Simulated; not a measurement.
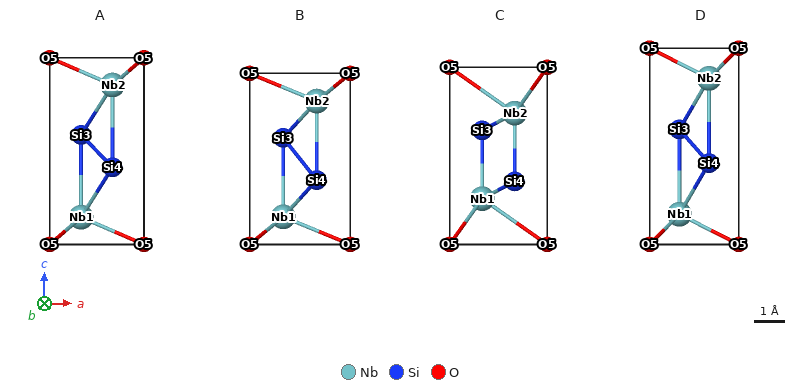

4 geometries from one relaxation of solid Nb2Si2O (a generated structure, set up in P-3m1) (coarse preliminary run), in shuffled order. A ball-and-stick model of the cell of the calculation, seen along the b axis.

All numbers below come from DFT PBE, scalar-relativistic, plane waves, PAW. (plane-wave cutoff 420 eV; k-point mesh 6 × 6 × 4; occupations gaussian; smearing width 0.1 eV; no spin polarisation; cell and atoms relaxed; force threshold 0.04 eV/Å; at most 70 steps)

### Put them in the order of the run, from the start to the converged end.

C, B, A, D. They are steps 0, 3, 6, 13, at +1322 meV per atom, +430 meV per atom, +79.6 meV per atom relative to the last. The largest moves relative to the cell, 0.70 Å, are those of Nb1 and Nb2. Nb1 goes along −c. Largest moves by element: Nb 0.70 Å, Si 0.39 Å. O stays in place. Cell: a = b 3.848 → 3.514 Å (−8.7 %), c 6.048 → 6.704 Å (+10.8 %). Volume −7.6 %. Among the contacts that change: Nb1–Nb2 3.836 → 2.893 Å, Nb1–Si3 2.330 → 2.897 Å, Si3–Si4 2.822 → 2.332 Å, Nb1–O5 2.717 → 2.276 Å. New near contacts form: Nb1–Nb2 (3.84 → 2.89 Å). Bond angles that change, for instance: Nb2–Si3–Nb2 113.6° → 82.1°, Nb1–Si3–Nb2 104.9° → 130.7°, Nb1–O5–Nb2 89.8° → 78.9°. The space group stays P-3m1 (No. 164). After 11 accepted moves (13 points after the start) the energy has fallen by 1322 meV per atom. The largest force component goes from 4.2 to 0.017 eV/Å. Pressure: 25.37 GPa at the start and 0.06 GPa at the end. The SCF was repeated twice at an unchanged geometry on a basis and grid sized afresh for the cell, which shifted the energy by 1.8 meV per atom at most. Cost: 33 s on 1 thread of AMD EPYC 7R43 64-Core Processor (Zen 3), with other jobs on the host, peak memory 0.43 GiB.
